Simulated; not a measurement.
## Electronic structure of C$_{2}$H$_{6}$Al$_{2}$O in real space

```yaml
atoms:
  - { symbol: C, position_ang: [-2.0217, -0.2909, 0.0741] }
  - { symbol: Al, position_ang: [-0.2111, -0.8294, 0.5630] }
  - { symbol: C, position_ang: [0.9558, 0.6331, 1.0544] }
  - { symbol: O, position_ang: [1.8353, 1.4450, 0.8979] }
  - { symbol: Al, position_ang: [1.8524, 0.4959, -0.8778] }
  - { symbol: H, position_ang: [-2.7072, -0.4212, 0.9157] }
  - { symbol: H, position_ang: [-2.3934, -0.9028, -0.7524] }
  - { symbol: H, position_ang: [-2.0621, 0.7540, -0.2405] }
  - { symbol: H, position_ang: [0.3440, -2.1608, 1.2096] }
  - { symbol: H, position_ang: [3.2034, -0.3146, -0.9113] }
  - { symbol: H, position_ang: [1.2700, 1.5348, -1.9121] }
```

Geometry: PBE0-D4/def2-TZVP.

Level of theory: RKS PBE0-D4/def2-TZVPP.

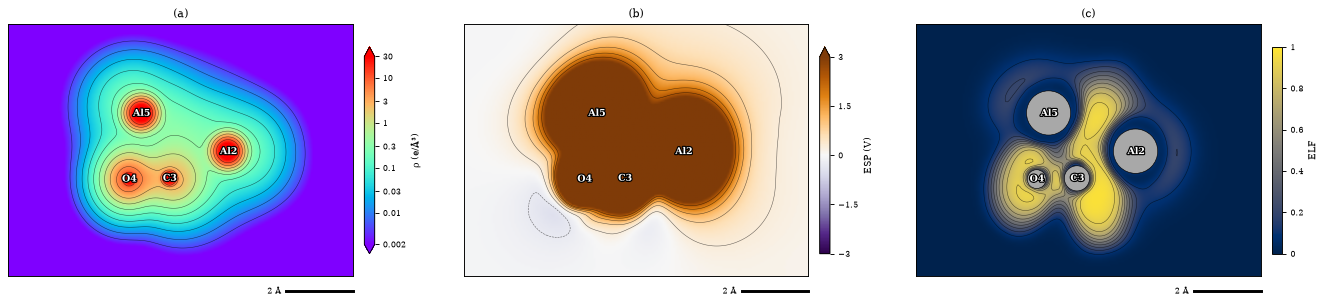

Figure 1. (a) total electron density; (b) molecular electrostatic potential; (c) ELF on the plane of atoms Al2, C3 and Al5. Grey discs cover the atomic cores in the ELF map.

Question: What does the map show?

Answer: The section cuts through Al, C and O sites.
C–O (1.21 Å): the density is about 3.4 e/Å³ at the midpoint; the ELF peaks at about 0.85 between the atoms; a multiple bond.
C–Al (1.93 Å): the density is about 0.59 e/Å³ at the midpoint; the ELF peaks at about 0.90 in the valence shell of C, 0.7 Å from its nucleus, and is about 0.65 at the midpoint.
Al–O (2.01 Å): ρ at the midpoint is about 0.43 e/Å³; the ELF peaks at about 0.85 in the valence shell of O, 0.6 Å from its nucleus, and is about 0.40 at the midpoint.
C–Al (2.13 Å): ρ at the midpoint is about 0.41 e/Å³; the ELF peaks at about 0.65 in the valence shell of C, 0.7 Å from its nucleus, and is about 0.40 at the midpoint.
The ELF also peaks beside O4, away from the bonds: lone-pair regions.
In this plane, outside the dense part of the molecule, the potential is most negative (−0.5 V) near O4.

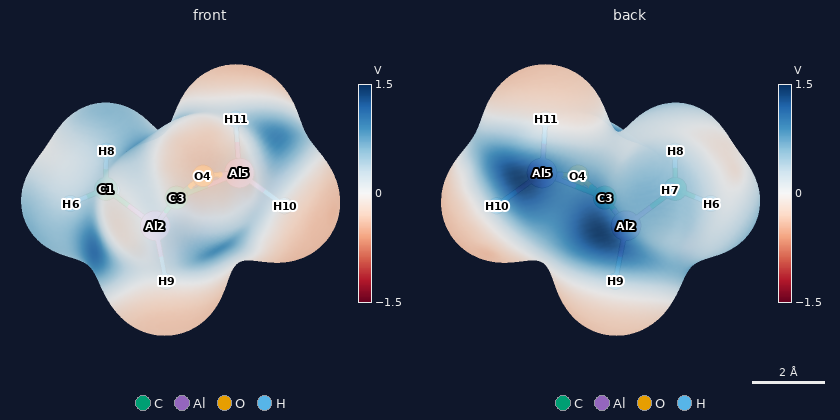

Figure 2. The molecular electrostatic potential painted on the density surface at 0.001 e/bohr³, seen from the front and from behind; red is negative and blue positive.

Question: Where is the surface potential most negative and most positive?

Answer: The most negative region (about −0.4 V, or −9 kcal/mol for a unit charge) lies over O4, H9, H10 and H11, the most positive (about +1.4 V, or +32 kcal/mol for a unit charge) over Al2 and Al5.

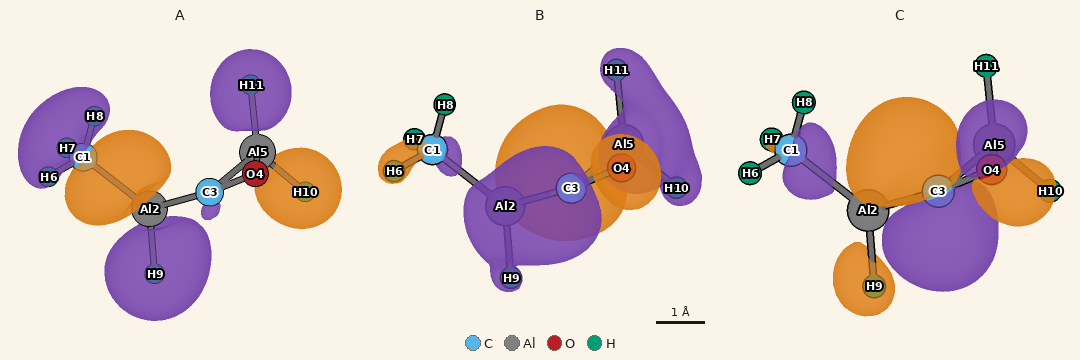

Figure 3. Three frontier orbitals at ±0.08 Å⁻³ᐟ² (orange and purple are the two phases), in no order.

Question: Which picture is the HOMO−1, the HOMO and the LUMO?

Answer: A is the HOMO−1 (−8.47 eV). Its weight (Hirshfeld) is mainly on C1 (about 30 %), Al2 (about 20 %), H9 (about 20 %), Al5 (about 10 %), H10 (about 5 %) and H11 (about 5 %). B is the HOMO (−6.46 eV). It lies mainly on C3 (about 30 %), Al5 (about 25 %), Al2 (about 20 %) and O4 (about 15 %). C is the LUMO (−2.55 eV). It lies mainly on C3 (about 50 %) and O4 (about 25 %).

Question: What is the HOMO–LUMO gap?

Answer: 3.91 eV between the orbital energies.

Timing: the PBE0-D4/def2-TZVPP single point behind this (11 atoms in its input) needed 3 s (wall time) on 4 threads of Arm Neoverse V2. The command was `dft run in.yaml --threads 4 --pin off --events-out ev --progress --plain --max-ram 10444MiB`. The host was shared, so the time is rough. The program was a development build.
